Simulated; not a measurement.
# Band structure of SnO

A single layer of SnO with a rectangular cell, 2.3 Å from its lowest to its highest nuclei; a = 4.051 Å and b = 3.649 Å in the plane. The bands below were computed with PBE and spin–orbit coupling (a plane-wave cutoff of 420 eV and 6 × 6 × 1 k-points). Dots are the computed points. Zero is the top of the valence band.

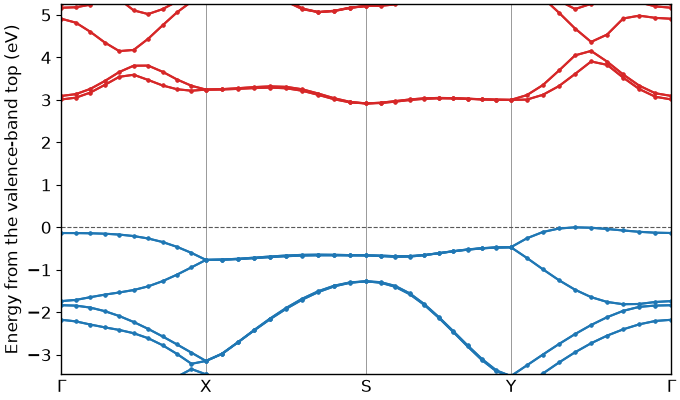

Along this path the valence-band top lies between Y and Γ (about 40 % of the way from Y) and the conduction-band bottom at S. That makes an indirect gap of 2.92 eV. Vertical transitions start at 3.14 eV, at Γ. PBE as a rule gives too small a gap, so the measured one is probably larger.

The run (SCF and bands, PBE, spin-orbit, SnO, 4 atoms, k-mesh 6×6×1, cutoff 420 eV) took 45 s on 4 threads of Intel Xeon Platinum 8488C (Sapphire Rapids), shared host.
